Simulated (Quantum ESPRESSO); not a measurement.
# Unfolded bands of a GaP–GaAs alloy

An alloy of GaP and GaAs with 75 % of GaAs (Ga₄As₃P, 16 atoms in one periodic arrangement; its atoms are relaxed, its cell lies between those of the end members). It has the zinc-blende structure. Each dot is a level of the alloy's cell, equal ones taken together; its area is the share that it holds at that wave vector k of the small cell. Calculated in Quantum ESPRESSO with the LDA functional (a plane-wave cutoff of 544 eV and 4 × 4 × 4 k-points). Zero is the highest filled state on the path.

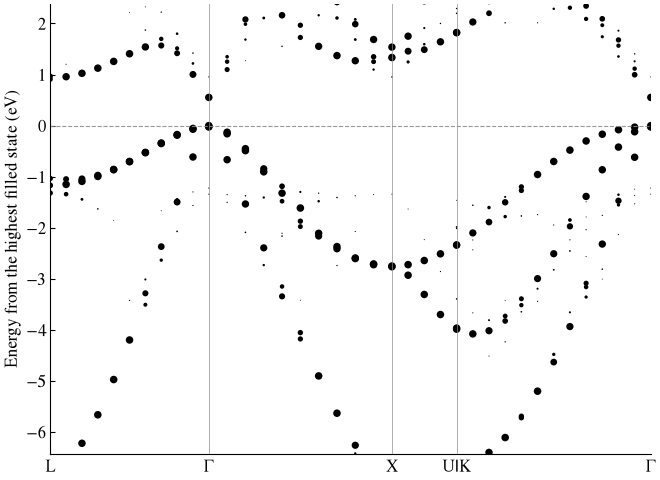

Listed are the band edges at the labelled points, among levels that hold over a fifth of a state. Levels within 0.08 eV are counted together, so the share can exceed one. Of the labelled points, Γ has the lowest empty level, at 0.55 eV.

```
point  highest filled level (eV)  small-cell states held  lowest empty level (eV)  small-cell states held 
    L                      −1.03                    0.50                     0.91                     0.97
    Γ                       0.00                    2.93                     0.55                     0.97
    X                      −2.75                    1.97                     1.33                     0.99
    U                      −2.34                    0.94                     1.82                     0.95
    K                      −2.33                    0.94                     1.82                     0.94
```

Semilocal gaps are too small as a rule, and one small cell can't show the smooth broadening of a true random alloy. Spin–orbit coupling is left out.

Measured cost of this study's runs, whether or not they are used above (Quantum ESPRESSO's pw.x, LDA, Ga4As3P, 16 atoms, cutoff 544.2 eV), all on 8 MPI ranks of Arm Neoverse V2, shared host:

| run | k-mesh | wall time |
| --- | --- | --- |
| SCF | 4×4×4 | 1.9 min |
| bands at fixed density | – | 4.3 min |

Each time is that of one step. Some steps read the files of earlier runs, which need not all be listed here.

[This study's Quantum ESPRESSO runs used version 7.5.]
